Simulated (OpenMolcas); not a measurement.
Single-point calculation of HfHCl$_{3}$O

- system: HfHCl$_{3}$O
- method: HF/ANO-R0, RHF, sfX2C (OpenMolcas 26.06)

The geometry comes from this level: PBE0-D4/def2-TZVP.

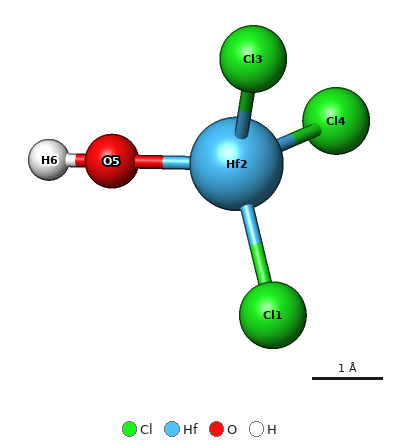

The structure as given in the input (ball-and-stick view, seen at a tilt; atoms are numbered from 1 in the order of the input). Sticks mark near contacts. Bond lengths as drawn: Cl–Hf 2.34 Å, Hf–O 1.88 Å and H–O 0.95 Å.

## Results in brief

```tsv
quantity	value
outcome	converged
total energy	−16531.841610 hartree
basis functions	73
HOMO	−10.72 eV
LUMO	2.68 eV
dipole moment	4.58 debye
hardware	1 thread of AMD EPYC (Zen 3), 128 GiB of memory available, shared host
wall time	24 s
peak memory	0.47 GiB
```

## Input
```
>>> EXPORT MOLCAS_PRINT=2
&gateway
coord
6
angstrom
Cl       0.876760      -0.101050      -2.336560
Hf      -0.022850      -0.350510      -0.194310
Cl      -2.262380      -0.999350      -0.349730
Cl       1.185990      -1.965090       0.985740
O        0.084060       1.291990       0.717110
H        0.138420       2.124020       1.177740
basis
ANO-R0
group
NoSym
&seward
&scf
prorbitals
0
```

Run as:
```bash
export MOLCAS_MEM=1860
pymolcas step1.inp > step1.log
```

## What the program printed
```
--- Start Module: gateway ---

                                              &GATEWAY

                       available to each process: 1.9 GB of memory, 1 thread

++    Symmetry information:
      ---------------------

                    Character Table for C1

                             E
                    a        1  x, y, xy, Rz, z, xz, Ry, yz, Rx, I
--

++    Basis set information:
      ----------------------

      Basis set label: CL.ANO-R...3S2P.

      Electronic valence basis set:
      ------------------
      Associated Effective Charge  17.000000 au
      Associated Actual Charge     17.000000 au
      Nuclear Model: Finite nucleus - Gaussian distribution
        Gaussian exponent, Xi/bohr**(-2):  3.84638E+08

      Shell  nPrim  nBasis  Cartesian Spherical Contaminant
         s      17       3        X
         p      11       2        X

      Basis set label: HF.ANO-R...6S4P3D1F.

      Electronic valence basis set:
      ------------------
      Associated Effective Charge  72.000000 au
      Associated Actual Charge     72.000000 au
      Nuclear Model: Finite nucleus - Gaussian distribution
        Gaussian exponent, Xi/bohr**(-2):  1.50087E+08

      Shell  nPrim  nBasis  Cartesian Spherical Contaminant
         s      25       6        X
         p      20       4        X
         d      15       3                 X
         f      10       1                 X

      Basis set label: CL.ANO-R...3S2P.

      Electronic valence basis set:
      ------------------
      Associated Effective Charge  17.000000 au
      Associated Actual Charge     17.000000 au
      Nuclear Model: Finite nucleus - Gaussian distribution
        Gaussian exponent, Xi/bohr**(-2):  3.84638E+08

      Shell  nPrim  nBasis  Cartesian Spherical Contaminant
         s      17       3        X
         p      11       2        X

      Basis set label: O.ANO-R...2S1P.

      Electronic valence basis set:
      ------------------
      Associated Effective Charge   8.000000 au
      Associated Actual Charge      8.000000 au
      Nuclear Model: Finite nucleus - Gaussian distribution
        Gaussian exponent, Xi/bohr**(-2):  5.86314E+08

      Shell  nPrim  nBasis  Cartesian Spherical Contaminant
         s      13       2        X
         p       8       1        X

      Basis set label: H.ANO-R...1S.

      Electronic valence basis set:
      ------------------
      Associated Effective Charge   1.000000 au
      Associated Actual Charge      1.000000 au
      Nuclear Model: Finite nucleus - Gaussian distribution
        Gaussian exponent, Xi/bohr**(-2):  2.12482E+09

      Shell  nPrim  nBasis  Cartesian Spherical Contaminant
         s       7       1        X
--

++    Molecular structure info:
      -------------------------

                    ************************************************
                    **** Cartesian Coordinates / bohr, angstrom ****
                    ************************************************

     Center  Label                x              y              z                     x              y              z
        1      CL1              1.656836      -0.190957      -4.415458              0.876760      -0.101050      -2.336560
        2      HF2             -0.043180      -0.662368      -0.367193             -0.022850      -0.350510      -0.194310
        3      CL3             -4.275279      -1.888498      -0.660894             -2.262380      -0.999350      -0.349730
        4      CL4              2.241196      -3.713482       1.862779              1.185990      -1.965090       0.985740
        5      O5               0.158850       2.441507       1.355142              0.084060       1.291990       0.717110
        6      H6               0.261576       4.013816       2.225606              0.138420       2.124020       1.177740

                    ***************************************
                    *    InterNuclear Distances / bohr    *
                    ***************************************

               1 CL1           2 HF2           3 CL3           4 CL4           5 O5            6 H6
    1 CL1      0.000000
    2 HF2      4.415964        0.000000
    3 CL3      7.222769        4.415916        0.000000
    4 CL4      7.222598        4.415931        7.222460        0.000000
    5 O5       6.517181        3.555460        6.517273        6.517496        0.000000
    6 H6       7.983145        5.355575        7.984500        7.985091        1.800116        0.000000

                    *******************************************
                    *    InterNuclear Distances / angstrom    *
                    *******************************************

               1 CL1           2 HF2           3 CL3           4 CL4           5 O5            6 H6
    1 CL1      0.000000
    2 HF2      2.336828        0.000000
    3 CL3      3.822125        2.336802        0.000000
    4 CL4      3.822034        2.336810        3.821961        0.000000
    5 O5       3.448744        1.881468        3.448792        3.448910        0.000000
    6 H6       4.224498        2.834048        4.225215        4.225528        0.952580        0.000000
--

            Nuclear Potential Energy           1200.45584298 au

--- Stop Module: gateway /rc=_RC_ALL_IS_WELL_ ---

--- Start Module: seward ---

                                              &SEWARD

                       available to each process: 1.9 GB of memory, 1 thread

               SEWARD will generate:
                  Multipole Moment integrals up to order  2
                  Kinetic Energy integrals
                  Nuclear Attraction integrals (finite nuclei - Gaussian type)
                  One-Electron Hamiltonian integrals
                  Velocity integrals
                  Relativistic X2C integrals
                  Orbital angular momentum around ( -0.0602  -0.9232  -0.5119 )
                  Velocity quadrupole around ( -0.0602  -0.9232  -0.5119 )
                  Atomic mean-field integrals
                  Two-Electron Repulsion integrals

                   Integrals are discarded if absolute value <: 1.00E-14
                   Integral cutoff threshold is set to       <: 1.00E-16

            Nuclear Potential Energy           1200.45584298 au

      Basis set specifications :
      Symmetry species         a
      Basis functions           73

--- Stop Module: seward /rc=_RC_ALL_IS_WELL_ ---
--- Module seward spent 20 seconds ---

--- Start Module: scf ---

                                                &SCF

                       available to each process: 1.9 GB of memory, 1 thread

++    Input section:
      --------------

      Header of the integral files:

      Cartesian coordinates in angstrom:
      -----------------------------------------------------
      No.  Label        X            Y            Z
      -----------------------------------------------------
       1   CL1        0.87676000  -0.10105000  -2.33656000
       2   HF2       -0.02285000  -0.35051000  -0.19431000
       3   CL3       -2.26238000  -0.99935000  -0.34973000
       4   CL4        1.18599000  -1.96509000   0.98574000
       5   O5         0.08406000   1.29199000   0.71711000
       6   H6         0.13842000   2.12402000   1.17774000
      -----------------------------------------------------
      Nuclear repulsion energy = 1200.45584298
--

++    Orbital specifications:
      -----------------------

      Symmetry species               1
                                     a
      Frozen orbitals                0
      Occupied orbitals             66
      Secondary orbitals             7
      Deleted orbitals               0
      Total number of orbitals      73
      Number of basis functions     73
--

      Molecular charge                           0.000

++    Optimization specifications:
      ----------------------------

      SCF Algorithm: Conventional
      Minimized density differences are used
      Number of density matrices in core                 5
      Maximum number of NDDO SCF iterations            400
      Maximum number of HF SCF iterations              400
      Threshold for SCF energy change             1.00E-09
      Threshold for density matrix                1.00E-04
      Threshold for Fock matrix                   1.50E-04
      Threshold for linear dependence             1.00E-09
      Threshold at which DIIS is turned on        1.50E-01
      Maximum depth in the DIIS procedure                5
      Maximum depth in the BFGS Hessian update          30
      Threshold at which QNR/C2DIIS is turned on  7.50E-02
      Threshold for Norm(delta) (QNR/C2DIIS)      1.00E-03
      All orbitals punched on: SCFORB
--

      Input vectors read from INPORB
      Orbital file label: *Guess orbitals

++ Convergence information
                                   SCF        iterations: Energy and convergence statistics

Iter     Tot. SCF        One-elec.       Two-elec.     Energy      Max Dij or  Max Fij      DNorm      TNorm      AccCon     Time
         Energy          Energy          Energy        Change      Delta Norm                                                in Sec.

 The total and one-electron energies are shifted by a value of     16000. a.u.

   1  -531.535757258 -9100.805899023  7368.814298786   0.00E+00    5.81E-01*   1.86E-01*    1.62E+01   1.17E+03   None         0.
   2  -531.525184327 -9122.675575974  7390.694548667   1.06E-02*   9.34E-02*   1.28E-01*    2.98E+00   1.18E+03   EDIIS        0.
   3  -531.830742503 -9112.586895597  7380.300310114  -3.06E-01*   6.43E-02*   4.47E-02*    7.36E-01   1.18E+03   c2DIIS       0.
   4  -531.840754830 -9111.927291830  7379.630694021  -1.00E-02*   2.27E-02*   5.99E-03*    2.40E-01   1.18E+03   QNRc2DIIS    0.
   5  -531.841394037 -9112.327485887  7380.030248870  -6.39E-04*   1.14E-02*   8.31E-03*    5.74E-02   1.18E+03   QNRc2DIIS    0.
   6  -531.841593107 -9112.276159625  7379.978723538  -1.99E-04*   4.29E-03*   1.01E-03*    7.89E-03   1.18E+03   QNRc2DIIS    0.
   7  -531.841607926 -9112.066827043  7379.769376136  -1.48E-05*   9.80E-04    3.57E-04*    4.48E-03   1.18E+03   QNRc2DIIS    0.
   8  -531.841610131 -9112.120326144  7379.822873033  -2.21E-06*   2.84E-04    8.97E-05     9.09E-04   1.18E+03   QNRc2DIIS    0.
   9  -531.841610229 -9112.123809936  7379.826356728  -9.74E-08*   2.90E-05    8.43E-06     2.20E-04   1.18E+03   QNRc2DIIS    0.
  10  -531.841610230 -9112.124127528  7379.826674318  -1.05E-09*   1.38E-05    1.69E-06     6.26E-05   1.18E+03   QNRc2DIIS    0.
  11  -531.841610230 -9112.124259496  7379.826806287  -7.28E-11    4.24E-06    1.35E-06     6.27E-04   1.18E+03   QNRc2DIIS    0.

       Convergence after  11 Iterations
--

 *****************************************************************************************************************************
 *                                             SCF/KS-DFT Program, Final results                                             *
 *                                                       Final Results                                                       *
 *****************************************************************************************************************************

::    Total SCF energy                             -16531.8416102298
      One-electron energy                          -25112.1242594965
      Two-electron energy                            7379.8268062866
      Nuclear repulsion energy                       1200.4558429801
      Kinetic energy (interpolated)                 21922.2608039818
      Virial theorem                                    0.7541120762
      Total spin, S(S+1)                                0.0000000000
      Total spin, S                                     0.0000000000
      Max non-diagonal density matrix element           0.0000055617
      Max non-diagonal Fock matrix element              0.0000006304

      No orbitals printed

++    Molecular charges:
      ------------------

      Mulliken charges per centre
      ---------------------------

                CL1     HF2     CL3     CL4     O5      H6
      Total   17.3689 70.7065 17.3689 17.3689  8.5756  0.6113

      N-E     -0.3689  1.2935 -0.3689 -0.3689 -0.5756  0.3887

      Total electronic charge=  132.000000

      Total            charge=   -0.000000
--

++    Static properties:
      ------------------

      LoProp Charges per center

                   CL1      HF2      CL3      CL4      O5       H6
      Nuclear     17.0000  72.0000  17.0000  17.0000   8.0000   1.0000
      Electronic -17.2686 -71.0858 -17.2686 -17.2686  -8.4213  -0.6870

      Total       -0.2686   0.9142  -0.2686  -0.2686  -0.4213   0.3130
--

++    Natural Bond Order analysis
      ---------------------------
      Based on LoProp computed density
      -------------------------------------------------------------------------------------
      Atom A       Atom B       Bond Order
      -------------------------------------------------------------------------------------
      NBO located      0.958 non-bonded electrons on atom CL1
      NBO located      0.980 non-bonded electrons on atom CL1
      NBO located      0.999 non-bonded electrons on atom CL1
      NBO located      1.000 non-bonded electrons on atom CL1
      NBO located      1.000 non-bonded electrons on atom CL1
      NBO located      1.000 non-bonded electrons on atom CL1
      NBO located      1.000 non-bonded electrons on atom CL1
      NBO located      0.986 non-bonded electrons on atom HF2
      NBO located      0.978 non-bonded electrons on atom HF2
      NBO located      0.975 non-bonded electrons on atom HF2
      NBO located      0.974 non-bonded electrons on atom HF2
      NBO located      1.001 non-bonded electrons on atom HF2
      NBO located      0.999 non-bonded electrons on atom HF2
      NBO located      1.000 non-bonded electrons on atom HF2
      NBO located      1.000 non-bonded electrons on atom HF2
      NBO located      1.000 non-bonded electrons on atom HF2
      NBO located      1.000 non-bonded electrons on atom HF2
      NBO located      1.000 non-bonded electrons on atom HF2
      NBO located      1.000 non-bonded electrons on atom HF2
      NBO located      1.000 non-bonded electrons on atom HF2
      NBO located      1.000 non-bonded electrons on atom HF2
      NBO located      1.000 non-bonded electrons on atom HF2
      NBO located      1.000 non-bonded electrons on atom HF2
      NBO located      1.000 non-bonded electrons on atom HF2
      NBO located      1.000 non-bonded electrons on atom HF2
      NBO located      1.000 non-bonded electrons on atom HF2
      NBO located      1.000 non-bonded electrons on atom HF2
      NBO located      1.000 non-bonded electrons on atom HF2
      NBO located      1.000 non-bonded electrons on atom HF2
      NBO located      1.000 non-bonded electrons on atom HF2
      NBO located      1.000 non-bonded electrons on atom HF2
      NBO located      1.000 non-bonded electrons on atom HF2
      NBO located      1.000 non-bonded electrons on atom HF2
      NBO located      1.000 non-bonded electrons on atom HF2
      NBO located      1.000 non-bonded electrons on atom HF2
      NBO located      1.000 non-bonded electrons on atom HF2
      NBO located      1.000 non-bonded electrons on atom HF2
      NBO located      1.000 non-bonded electrons on atom HF2
      NBO located      1.000 non-bonded electrons on atom HF2
      NBO located      1.000 non-bonded electrons on atom HF2
      NBO located      1.000 non-bonded electrons on atom HF2
      NBO located      0.951 non-bonded electrons on atom CL3
      NBO located      0.988 non-bonded electrons on atom CL3
      NBO located      0.999 non-bonded electrons on atom CL3
      NBO located      1.000 non-bonded electrons on atom CL3
      NBO located      1.000 non-bonded electrons on atom CL3
      NBO located      1.000 non-bonded electrons on atom CL3
      NBO located      1.000 non-bonded electrons on atom CL3
      NBO located      0.967 non-bonded electrons on atom CL4
      NBO located      1.007 non-bonded electrons on atom CL4
      NBO located      0.999 non-bonded electrons on atom CL4
      NBO located      1.000 non-bonded electrons on atom CL4
      NBO located      1.000 non-bonded electrons on atom CL4
      NBO located      1.000 non-bonded electrons on atom CL4
      NBO located      1.000 non-bonded electrons on atom CL4
      NBO located      0.999 non-bonded electrons on atom O5
      NBO located      0.963 non-bonded electrons on atom O5
      NBO located      0.925 non-bonded electrons on atom O5
      The remaining    9.447 electrons are to be considered as diffuse
--

++    Molecular properties:
      ---------------------

      Charge (e):
                      =   -0.0000
      Dipole Moment (debye):
      Origin of the operator (angstrom)=   -0.0318   -0.4885   -0.2709
                   X=  2.6035E-01               Y=  3.9950E+00               Z=  2.2150E+00           Total=  4.5754E+00
      Quadrupole Moment (debye*angstrom):
      Origin of the operator (angstrom)=   -0.0318   -0.4885   -0.2709
                  XX= -8.1448E+01              XY=  8.6067E-01              XZ=  4.7820E-01              YY= -6.8296E+01
                  YZ=  7.3252E+00              ZZ= -7.7442E+01
      In traceless form (debye*angstrom)
                  XX= -8.5790E+00              XY=  1.2910E+00              XZ=  7.1731E-01              YY=  1.1149E+01
                  YZ=  1.0988E+01              ZZ= -2.5701E+00
--

--- Stop Module: scf /rc=_RC_ALL_IS_WELL_ ---
--- Module scf spent 2 seconds ---

.##################.
.# Happy landing! #.
.##################.

    Timing: Wall=23.75 User=21.29 System=1.68
```

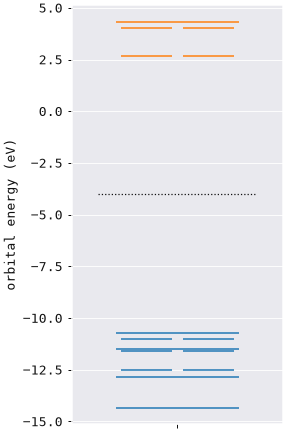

Orbital energies near the frontier; the dotted line parts filled from empty levels, and levels within 0.02 eV of each other stand side by side. Highest filled −10.72 eV, lowest empty 2.68 eV, 13.40 eV apart.

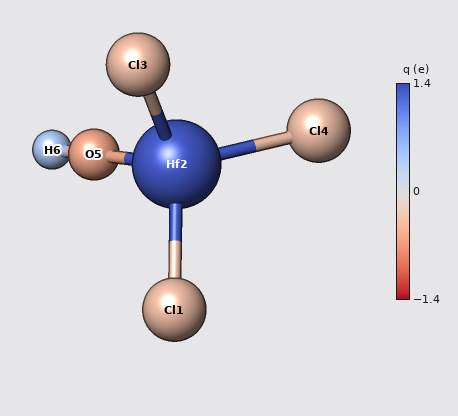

Mulliken charges, as the colour of each atom (ball-and-stick view, seen at a tilt; atoms are numbered from 1 in the order of the input). By element: Cl −0.37, Hf +1.29, O −0.58 and H +0.39 e.
